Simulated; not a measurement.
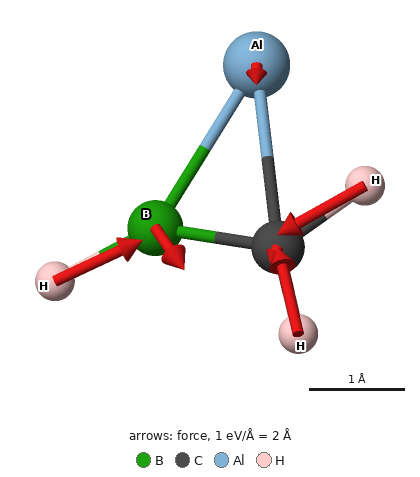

Starting geometry of CH$_{3}$AlB (multiplicity 2) with the computed forces as red arrows. The picture is a ball-and-stick view, seen at a tilt.

Computed with UKS PBE0-D4/def2-TZVP. (force threshold 0.005 eV/Å; at most 200 steps)

Question: Is this structure relaxed? If not, where do the atoms go?

Answer: It isn't relaxed: the largest force vector, on an H atom, is 0.55 eV/Å. The atoms end up moving mostly along the starting forces (cosine between the two patterns 0.87). Over 4 geometry steps the energy falls by 0.51 kcal/mol. The largest force component goes from 0.5 to 0.0028 eV/Å. An H atom moves most after the best rigid fit: 0.031 Å. Largest moves by element: H 0.031 Å, Al 0.016 Å, C 0.009 Å, B 0.007 Å. Some distances before and after: B–H 1.205 → 1.183 Å, Al–C 2.248 → 2.230 Å, C–H 1.109 → 1.092 Å, C–H 1.122 → 1.105 Å.

The PBE0-D4/def2-TZVP run behind this (6 atoms in its input) needed 14 s of wall time on 2 threads of Arm Neoverse V2. Command: `dft run in.yaml --threads 2 --pin off --events-out ev --progress --plain --max-ram 4352MiB`. The host was shared, so the time is rough. The program was a development build.
